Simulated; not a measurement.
Geometry relaxation of TaH₂SCl₃F₂ (part 1 of 2)

System: TaH₂SCl₃F₂.
Method: RKS PBE0-D4/def2-SVP.

The input holds or restrains some coordinates. It belongs to a series of runs on one base structure; here: pulled along the bonds that form and break, towards end B. Figures and captions count atoms from 1; the log counts them from 0 in places.

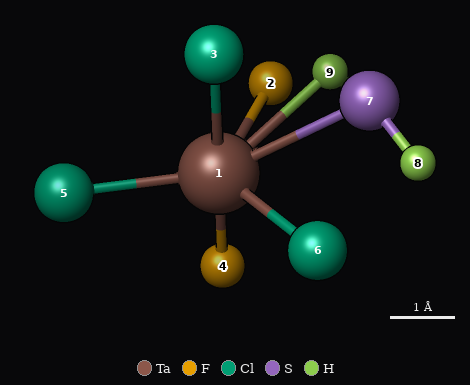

Fig. 1: The structure as given in the input (ball-and-stick view, seen at a tilt; atoms are numbered from 1 in the order of the input). Sticks mark near contacts.

**Input file**
```yaml
crystal:
  periodic: [false, false, false]
  atoms:
    - { symbol: Ta, position_ang: [0.0, 0.0, 0.0] }
    - { symbol: F, position_ang: [2.28, 0.0, 0.0] }
    - { symbol: Cl, position_ang: [0.0, 0.0, 2.47] }
    - { symbol: F, position_ang: [0.0, 0.0, -1.93] }
    - { symbol: Cl, position_ang: [-1.235, 2.139, 0.0] }
    - { symbol: Cl, position_ang: [-1.235, -2.139, 0.0] }
    - { symbol: S, position_ang: [0.8829, -2.249, 1.4151] }
    - { symbol: H, position_ang: [0.0982, -3.3559, 1.0702] }
    - { symbol: H, position_ang: [2.1101, -1.0903, 0.686] }
basis:
  gaussian: { orbitals: def2-SVP }
hamiltonian:
  xc: pbe0
  dispersion: d4
relax:
  f_tol: 0.15
  max_steps: 25
  restrain:
    - { distance: [0, 6], at: 2.5, k: 30.0 }
    - { distance: [8, 1], at: 0.92, k: 30.0 }
    - { distance: [0, 1], at: 3.13, k: 30.0 }
    - { distance: [8, 6], at: 2.6, k: 30.0 }
```

Machine: 4 threads of Arm Neoverse V2, 24 GiB of memory available, shared host.

Launch command:
```bash
dft run input.yaml --threads 4 --pin off --max-ram 5120MiB --backend cpu --events-out ev --progress --plain --runs-dir out
```

**The program's output**
```
The last accepted step is kept in [file] (removed where the run ends without a failure and the disk answers)
Engine: dft, aarch64-unknown-linux-gnu
Functional definition: PBE0
  parameter a = 0.25
  parameter kappa = 0.804
  parameter beta = 0.06672455060314922
  exchange = (1 - a)*pbe_x(kappa = kappa, mu = beta*pi^2/3) + a*exact_x
  correlation = pbe_c(beta = beta)
1428 factors; integrals over basis functions are off by at most 4.7e-4 eV
mean field evaluation 1: about -55373.9088 eV, gradient 6.0e1 eV
mean field evaluation 2: about -55140.7023 eV, gradient 2.8e2 eV
mean field evaluation 4: about -55380.9108 eV, gradient 2.8e1 eV
mean field evaluation 8: about -55383.0348 eV, gradient 5.8e-1 eV
mean field evaluation 16: about -55383.1429 eV, gradient 2.6e-3 eV
mean field -55383.14288179 eV, -2035.2929608632 hartree, gradient 8.4e-6 eV, S^2 0.000000; 0 other end points of the search recorded, 0 dependent functions left out
the calculation of the forces begins
reference -55383.14292766 eV, -2035.2929625488 hartree; 50, 50 occupied and 92, 92 virtual orbitals, 1428 factors
relax step   1: F+E_penalty+E_count = -55383.43316435 eV  Δ(F+E_penalty+E_count) = +0.000e0 eV  max|allowed force component| = 2.860e0 eV/Å  E_restraint = 23.04326750 eV  max|allowed force component, restraints' pulls added| = 2.402e1 eV/Å  Δτ_max = 0.0000 Å  (41 SCF iters, accepted)
  distance Ta 0 - S 6 = 2.8000 Å
  distance H 8 - F 1 = 1.2993 Å
  distance Ta 0 - F 1 = 2.2800 Å
  distance H 8 - S 6 = 1.8385 Å
these checks for a lower state are left out or cut short: starts, cluster_reference, orbital_swaps, neighbouring_geometries, increment
1428 factors; integrals over basis functions are off by at most 6.0e-4 eV
mean field evaluation 32: about -55383.7069 eV, gradient 2.4e-2 eV
mean field -55383.70693729 eV, -2035.3136895206 hartree, gradient 1.4e-5 eV, S^2 0.000000; 0 other end points of the search recorded, 0 dependent functions left out
[... from here on the field's lines of each further geometry are left out, up to the last ...]
relax step   2: F+E_penalty+E_count = -55383.99504989 eV  Δ(F+E_penalty+E_count) = -5.619e-1 eV  max|allowed force component| = 3.133e0 eV/Å  E_restraint = 9.42376656 eV  max|allowed force component, restraints' pulls added| = 1.579e1 eV/Å  Δτ_max = 0.1945 Å  (53 SCF iters, accepted)
relax step   3: F+E_penalty+E_count = -55384.59047776 eV  Δ(F+E_penalty+E_count) = -5.954e-1 eV  max|allowed force component| = 3.951e0 eV/Å  E_restraint = 2.58280838 eV  max|allowed force component, restraints' pulls added| = 8.016e0 eV/Å  Δτ_max = 0.1902 Å  (48 SCF iters, accepted)
relax step   4: F+E_penalty+E_count = -55385.72122709 eV  Δ(F+E_penalty+E_count) = -1.131e0 eV  max|allowed force component| = 2.953e0 eV/Å  E_restraint = 0.38409827 eV  max|allowed force component, restraints' pulls added| = 2.953e0 eV/Å  Δτ_max = 0.1950 Å  (43 SCF iters, accepted)
relax step   5: F+E_penalty+E_count = -55386.69560709 eV  Δ(F+E_penalty+E_count) = -9.744e-1 eV  max|allowed force component| = 1.636e0 eV/Å  E_restraint = 0.03601504 eV  max|allowed force component, restraints' pulls added| = 1.636e0 eV/Å  Δτ_max = 0.1934 Å  (42 SCF iters, accepted)
relax step   6: F+E_penalty+E_count = -55387.36945700 eV  Δ(F+E_penalty+E_count) = -6.738e-1 eV  max|allowed force component| = 8.950e-1 eV/Å  E_restraint = 0.00596612 eV  max|allowed force component, restraints' pulls added| = 8.950e-1 eV/Å  Δτ_max = 0.1947 Å  (41 SCF iters, accepted)
relax step   7: F+E_penalty+E_count = -55387.82460209 eV  Δ(F+E_penalty+E_count) = -4.551e-1 eV  max|allowed force component| = 7.041e-1 eV/Å  E_restraint = 0.00538892 eV  max|allowed force component, restraints' pulls added| = 7.041e-1 eV/Å  Δτ_max = 0.1969 Å  (39 SCF iters, accepted)
relax step   8: F+E_penalty+E_count = -55388.10822268 eV  Δ(F+E_penalty+E_count) = -2.836e-1 eV  max|allowed force component| = 4.939e-1 eV/Å  E_restraint = 0.00560333 eV  max|allowed force component, restraints' pulls added| = 4.444e-1 eV/Å  Δτ_max = 0.1951 Å  (40 SCF iters, accepted)
relax step   9: F+E_penalty+E_count = -55388.23426345 eV  Δ(F+E_penalty+E_count) = -1.260e-1 eV  max|allowed force component| = 4.950e-1 eV/Å  E_restraint = 0.00578024 eV  max|allowed force component, restraints' pulls added| = 3.283e-1 eV/Å  Δτ_max = 0.2000 Å  (34 SCF iters, accepted)
relax step  10: F+E_penalty+E_count = -55388.31817883 eV  Δ(F+E_penalty+E_count) = -8.392e-2 eV  max|allowed force component| = 5.652e-1 eV/Å  E_restraint = 0.00414968 eV  max|allowed force component, restraints' pulls added| = 3.597e-1 eV/Å  Δτ_max = 0.1996 Å  (39 SCF iters, accepted)
relax step  11: F+E_penalty+E_count = -55388.39118257 eV  Δ(F+E_penalty+E_count) = -7.300e-2 eV  max|allowed force component| = 5.335e-1 eV/Å  E_restraint = 0.00557310 eV  max|allowed force component, restraints' pulls added| = 5.066e-1 eV/Å  Δτ_max = 0.1950 Å  (39 SCF iters, accepted)
relax step  12: F+E_penalty+E_count = -55388.46138787 eV  Δ(F+E_penalty+E_count) = -7.021e-2 eV  max|allowed force component| = 5.427e-1 eV/Å  E_restraint = 0.00721376 eV  max|allowed force component, restraints' pulls added| = 7.462e-1 eV/Å  Δτ_max = 0.1947 Å  (39 SCF iters, accepted)
relax step  13: F+E_penalty+E_count = -55388.52461861 eV  Δ(F+E_penalty+E_count) = -6.323e-2 eV  max|allowed force component| = 5.506e-1 eV/Å  E_restraint = 0.01078515 eV  max|allowed force component, restraints' pulls added| = 1.064e0 eV/Å  Δτ_max = 0.1934 Å  (39 SCF iters, accepted)
relax step  14: F+E_penalty+E_count = -55388.60479695 eV  Δ(F+E_penalty+E_count) = -8.018e-2 eV  max|allowed force component| = 4.875e-1 eV/Å  E_restraint = 0.00771137 eV  max|allowed force component, restraints' pulls added| = 2.570e-1 eV/Å  Δτ_max = 0.2000 Å  (39 SCF iters, accepted)
relax step  15: F+E_penalty+E_count = -55388.62822731 eV  Δ(F+E_penalty+E_count) = -2.343e-2 eV  max|allowed force component| = 8.967e-1 eV/Å  E_restraint = 0.01385908 eV  max|allowed force component, restraints' pulls added| = 1.282e0 eV/Å  Δτ_max = 0.1949 Å  (38 SCF iters, accepted)
relax step  16: F+E_penalty+E_count = -55388.65036942 eV  Δ(F+E_penalty+E_count) = -2.214e-2 eV  max|allowed force component| = 6.135e-1 eV/Å  E_restraint = 0.00981763 eV  max|allowed force component, restraints' pulls added| = 6.483e-1 eV/Å  Δτ_max = 0.0968 Å  (34 SCF iters, accepted)
the calculation of the forces begins
reference -55388.36810984 eV, -2035.4849844523 hartree; 50, 50 occupied and 92, 92 virtual orbitals, 1427 factors
relax step  17: F+E_penalty+E_count = -55388.65614888 eV  Δ(F+E_penalty+E_count) = -5.779e-3 eV  max|allowed force component| = 6.386e-1 eV/Å  E_restraint = 0.00868139 eV  max|allowed force component, restraints' pulls added| = 7.610e-2 eV/Å  Δτ_max = 0.1010 Å  (33 SCF iters, accepted)
  distance Ta 0 - S 6 = 2.4787 Å
  distance H 8 - F 1 = 0.9253 Å
  distance Ta 0 - F 1 = 3.1219 Å
  distance H 8 - S 6 = 2.5946 Å
1427 factors; integrals over basis functions are off by at most 8.9e-4 eV
mean field evaluation 160: about -55388.2846 eV, gradient 1.2e0 eV
```

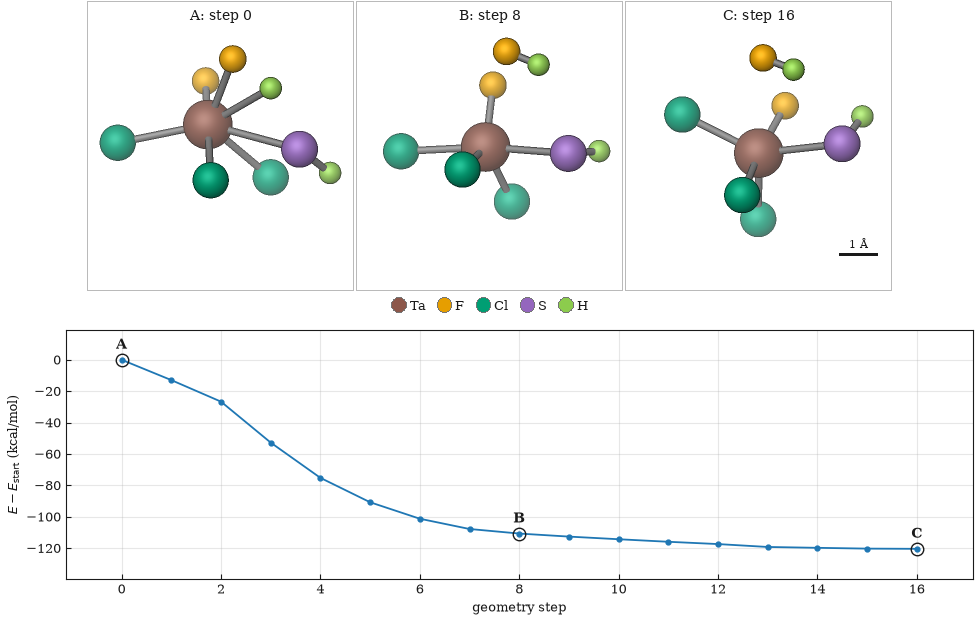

Fig. 2: Frames of the restrained relaxation (ball-and-stick view, seen at a tilt) above the curves, on which the letters mark them (the first geometry is step 0 here and step 1 in the log).

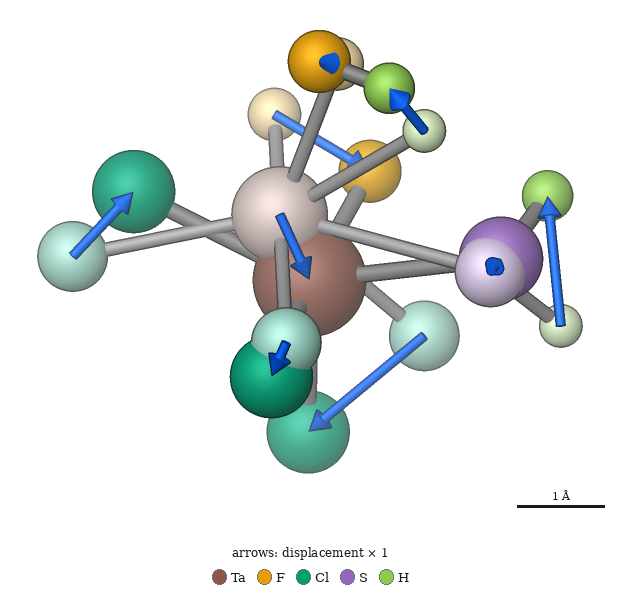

Fig. 3: Start (faint) and end (solid) with the displacements as blue arrows, at true length (ball-and-stick view, seen at a tilt). The two geometries are laid on each other by the best rigid fit. After 16 geometry steps the energy has fallen by 120.4 kcal/mol. The largest force component goes from 2.9 to 0.64 eV/Å. The largest move after the best rigid fit is that of Cl6, 1.80 Å. By element the largest moves are Cl 1.80 Å, H 1.55 Å, F 1.31 Å, Ta 0.85 Å, S 0.30 Å. Distances before and after: Ta1–F2 2.280 → 3.122 Å, Ta1–H9 2.472 → 3.215 Å, F2–H9 1.299 → 0.925 Å, Ta1–S7 2.800 → 2.479 Å. New bonds form: F2–H9 (1.30 → 0.93 Å). Bonds break: Ta1–F2 (2.28 → 3.12 Å). Among the angles that change: Cl6–Ta1–S7 57.5° → 110.6°, F4–Ta1–S7 120.4° → 82.5°, Cl3–Ta1–S7 59.6° → 81.6°. (Atoms are counted from 1 in the order of the input.)

```
mean field -55388.36806263 eV, -2035.4849827175 hartree, gradient 1.8e-5 eV, S^2 0.000000; 1 other end points of the search recorded, 0 dependent functions left out
the calculation of the forces begins
reference -55388.36810984 eV, -2035.4849844523 hartree; 50, 50 occupied and 92, 92 virtual orbitals, 1427 factors
Total energy: -55388.65619609 eV, -2035.4955714266 hartree
Atom 0 at    -0.557241    -0.529318     0.383822 Å, force     0.638637    -0.431184     0.177360 eV/Å
Atom 1 at     2.449470     0.285322     0.178601 Å, force    -0.265434     0.142310    -0.070552 eV/Å
Atom 2 at    -0.370808     0.155207     2.585493 Å, force     0.026331     0.018128     0.002773 eV/Å
Atom 3 at    -0.099780    -1.245498    -1.291270 Å, force    -0.031174    -0.020541     0.007587 eV/Å
Atom 4 at    -0.416735     1.604879    -0.433749 Å, force    -0.014360     0.032219    -0.001610 eV/Å
Atom 5 at    -2.716301    -1.191990     0.410581 Å, force    -0.011642    -0.008121    -0.011064 eV/Å
Atom 6 at     0.923253    -2.340977     1.202238 Å, force    -0.341408     0.527670    -0.242371 eV/Å
Atom 7 at     1.045388    -2.959964     0.003540 Å, force     0.031629     0.031472     0.014261 eV/Å
Atom 8 at     2.643953    -0.472860     0.672044 Å, force    -0.032579    -0.291953     0.123616 eV/Å
Dipole moment:     0.000069    -0.260077    -0.004721 e Å
```

**Trajectory as extended XYZ (Å, eV, eV/Å), 17 frames, from step=1 to step=17**
```
9
Properties=species:S:1:pos:R:3:forces:R:3 step=1 energy=-55383.43316
Ta    0.0000    0.0000    0.0000   -0.2954  -2.0659   1.0900
F     2.2800    0.0000    0.0000   -2.7196  -1.7505   1.2420
Cl    0.0000    0.0000    2.4700   -0.6154   2.6089  -0.8675
F     0.0000    0.0000   -1.9300    0.3589  -0.0583   1.8464
Cl   -1.2350    2.1390    0.0000    1.2096  -2.0779   0.1498
Cl   -1.2350   -2.1390    0.0000   -2.6748   2.7261  -2.4118
S     0.8829   -2.2490    1.4151    2.8605   0.1809   0.6261
H     0.0982   -3.3559    1.0702    1.8850   0.3630  -0.5977
H     2.1101   -1.0903    0.6860   -0.0088   0.0737  -1.0772
```

Time and hardware: the PBE0-D4/def2-SVP relaxation behind this (9 atoms in its input) took 67 s on 4 threads of Arm Neoverse V2. The machine was shared, and the program was a development build.
